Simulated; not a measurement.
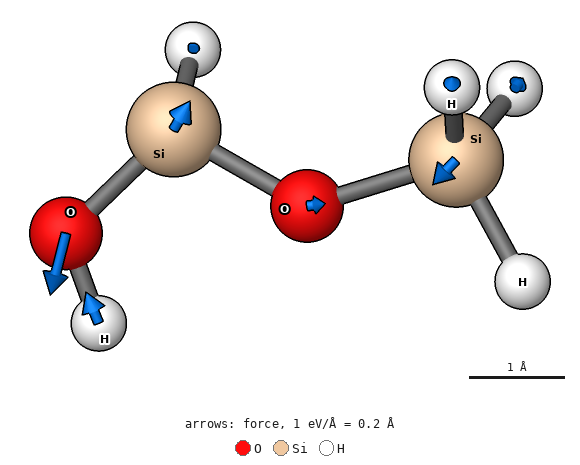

Starting geometry of Si₂H₅O₂ (multiplicity 2) (coarse preliminary run) with the computed forces as blue arrows. A ball-and-stick model, seen at a tilt.

The start comes from a force field.

Method: UKS PBE-D4/def2-SVP. Set-up: force threshold 0.03 eV/Å; at most 200 steps.

Is this structure relaxed? If not, where do the atoms go?

It isn't relaxed: the largest force vector, on an O atom, is 3.50 eV/Å. The final displacements have little in common with the starting forces (cosine between the two patterns 0.26). The energy falls by 6.35 kcal/mol in 12 accepted moves (14 points after the start). Largest force component: 3.5 eV/Å at the start, 0.03 eV/Å at the end. The line search rejected the trial steps at points 4, 6 of the run, counted from 0. The atom that moves furthest after the best rigid fit is an H atom (0.47 Å). Largest moves by element: H 0.47 Å, O 0.38 Å, Si 0.08 Å. Near-neighbour distances that change, for instance: O–Si 1.611 → 1.679 Å, H–Si 1.450 → 1.505 Å, H–O 1.021 → 0.974 Å, O–Si 1.714 → 1.676 Å. Among the angles between lasting bonds that change: Si–O–Si 134.3° → 143.2°, O–Si–H 109.4° → 103.8°, O–Si–H 103.1° → 108.2°. Among other motions, groups turn about O–Si by about 70°.

Timing: a run of the calculation behind this (9 atoms in its input) took 24 s of wall time on 2 threads of AMD EPYC 7R13. Command: `dft run in.yaml --threads 2 --pin off --events-out ev --progress --plain --max-ram 22528MiB --backend cpu`. The host was shared with other jobs. The program was a development build.
